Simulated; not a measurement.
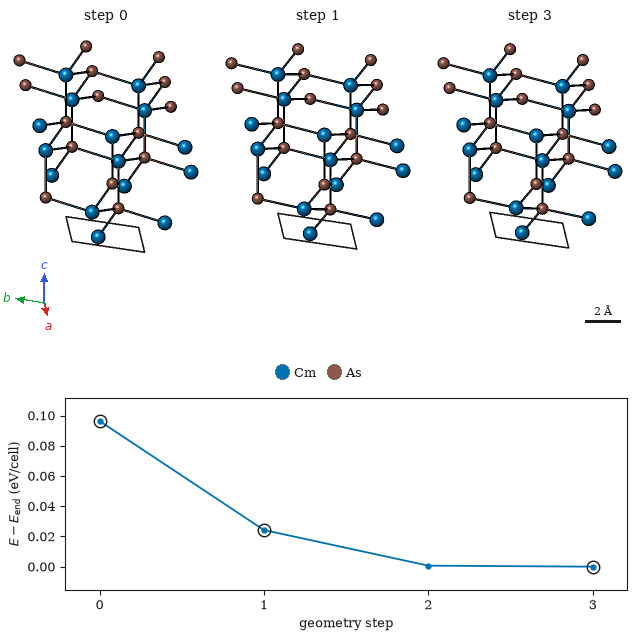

Frames of a relaxation of a slab of composition CmAs (cut from the F-43m phase), marked on the history of the run. A ball-and-stick model of the cell of the calculation, outlined in the plane, without the vacuum, seen from a free direction.

The slab is the (1 1 1) face of CmAs.

These are results of DFT PBE+U, scalar-relativistic, plane waves, PAW, not measurements.

Input file:
```yaml
crystal:
  lattice:
    - [4.6826109573, 0.0, 0.0]
    - [-2.3413054787, 4.0552600451, 0.0]
    - [0.0, 0.0, 23.6025056321]
  atoms:
    - { symbol: Cm, position: [0.3333333333, 0.6666666667, 0.317762873], spin: 7.49 }
    - { symbol: As, position: [0.6666666667, 0.3333333333, 0.3582600123] }
    - { symbol: Cm, position: [0.6666666667, 0.3333333333, 0.4797514303], spin: 7.49 }
    - { symbol: As, position: [0.0, 0.0, 0.5202485697] }
    - { symbol: Cm, position: [0.0, 0.0, 0.6417399877], spin: 7.49 }
    - { symbol: As, position: [0.3333333333, 0.6666666667, 0.682237127] }
basis:
  ecutwfc: 420
kpoints:
  mp_grid: { grid: [6, 6, 1] }
hamiltonian:
  xc: pbe
  hubbard: { sites: [{ species: Cm, l: f, u_eff: 4.0 }] }
scf:
  occupations: { method: gaussian, width: 0.05 }
  lower_state_search: "off"
output:
  forces: true
  eigenvalues: true
  populations: true
  write_density: true
  write_potential: true
  elf: true
  volumetric_format: npy
magnetization:
  spin_polarized: true
relax:
  adjacent_minimum: "off"
  f_tol: 0.02
  max_steps: 60
efield:
  axis: 3
  dipole_correction: true
  ramp_width: 0.04
checkpoint:
  read: start.run
  write: ck
  compress: false
  write_wavefunctions: false
  write_every: 100000
```

Command:
```bash
dft run input.yaml --threads 4 --pin off --max-ram 10240MiB --backend cpu --events-out ev --progress --plain --runs-dir out
```

What happens along the run?

Answer. The atom that moves furthest relative to the structure's centre is Cm1 (0.26 Å along the normal (+c)). By element the largest moves are Cm 0.26 Å, As 0.17 Å. The lattice vectors keep their values. Among the contacts that change: Cm1–As2 2.868 → 2.785 Å, As2–Cm3 2.868 → 2.938 Å, Cm5–As6 2.868 → 2.824 Å, Cm3–As4 2.868 → 2.831 Å. Bond angles that change, for instance: Cm1–As2–Cm3 109.5° → 103.9°, Cm1–As2–Cm1 109.5° → 114.4°, As2–Cm1–As2 109.5° → 114.4°. The energy falls by 96.4 meV per cell of the calculation in 3 geometry steps. The largest force component goes from 0.68 to 0.013 eV/Å. The run may lie on a higher electronic state than the lowest, so the end point isn't shown to be the ground-state structure. From step 0 to 1: Cm1 moves most (0.20 Å), energy −72.1 meV per cell of the calculation. From step 1 to 3: Cm atoms move most (0.06 Å), energy −24.2 meV per cell of the calculation.

Time and hardware: the PBE+U relaxation behind this (6 atoms in its input) took 64 s of wall time on 4 threads of AMD EPYC 7R43 (Zen 3), with a peak memory of 1.3 GiB. The host was shared, so the time is rough. The program was a development build.
